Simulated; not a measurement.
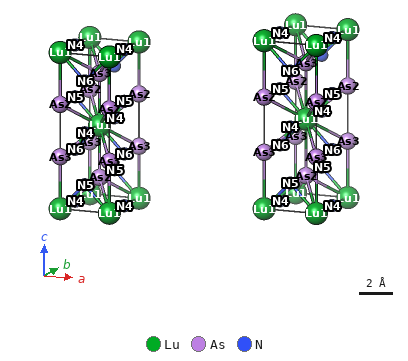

Two geometries of crystalline LuAs$_{2}$N$_{3}$ (built on the NaPr2Se3-71 type type), drawn at one scale. One is the start of a relaxation, the other its converged end. A ball-and-stick model of the conventional cell (2 times the calculation's cell), seen slightly off an axis. Lengths and directions refer to the drawn axes.

Theory: DFT, PBEsol, plane waves, PAW. (plane-wave cutoff 420 eV; k-point mesh 8 × 8 × 8; occupations fermi dirac; smearing width 0.03 eV; no spin polarisation; cell and atoms relaxed; force threshold 0.01 eV/Å; at most 120 steps)

Question: Which of the two is the end point?

Answer: The left one is the relaxed one. The energy falls by 221 meV per atom in 6 accepted moves (8 points after the start). Largest force component: 0.38 eV/Å at the start, 0.00032 eV/Å at the end. Pressure: −22.77 GPa at the start and 0.00 GPa at the end. The SCF was repeated twice at an unchanged geometry on a basis and grid sized afresh for the cell, which shifted the energy by 2.7 meV per atom at most. The largest moves relative to the cell, 0.031 Å, are those of As2 and As3. As3 goes along −c. By element the largest moves are As 0.031 Å, N 0.013 Å. Lu stays in place. The drawn cell changes as follows: a 3.465 → 3.263 Å (−5.8 %), b 4.906 → 4.627 Å (−5.7 %), c 10.498 → 9.764 Å (−7.0 %); the volume changes by −17.4 %. Near-neighbour distances that change, for instance: Lu1–As2 3.526 → 3.248 Å, Lu1–Lu1 3.465 → 3.263 Å, Lu1–As2 (another image) 3.462 → 3.268 Å, Lu1–N5 2.463 → 2.314 Å. The space group stays Immm (No. 71). Cost: 91 s on 2 threads of Arm Neoverse V2, with other jobs on the host, peak memory 0.57 GiB.
